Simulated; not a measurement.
# Work function of Si/Ni(100)

A slab of Si/Ni(100) between vacuum on both sides (LDA, 6 × 6 k-points in the plane). The curve is the electrostatic potential energy of an electron, averaged over planes parallel to the surface; zero is the Fermi level.

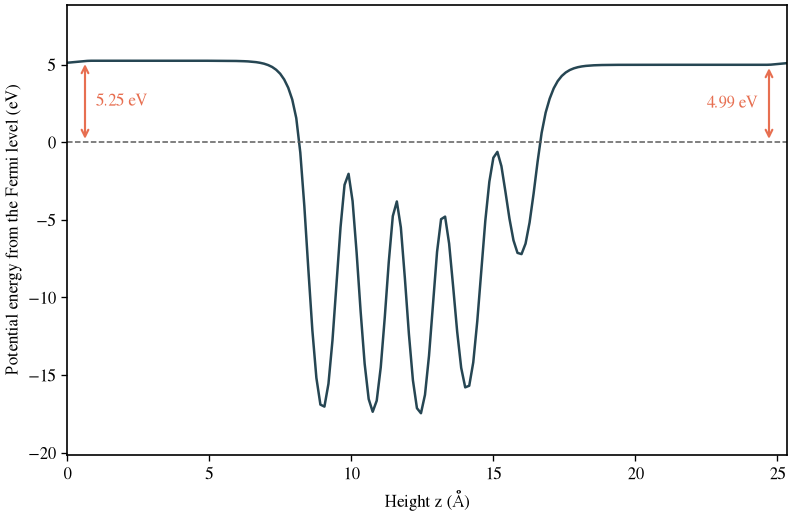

Away from the slab the potential is flat, and its height above the Fermi level is the work function: 4.99 eV on the upper face and 5.25 eV on the lower one. The difference of 0.26 eV is the step that the slab's dipole makes between its two sides. There is one Si atom to 12.4 Å² of surface. Si sits on the upper face alone, on top of metal atoms; whether it would rather sit elsewhere isn't told here. The lower face is bare. Near the atoms the curve depends on how their cores are smoothed; only its flat parts count here. With so few layers the work function can still change by about a tenth of an eV as the slab grows.

Values given without a source come from calculations.

Measured cost: 14 min on 4 threads of Arm Neoverse V2, shared host (relaxation of atoms and DOS, LDA, spin-polarised, SiNi8, 18 atoms, k-mesh 6×6×1, cutoff 420 eV).
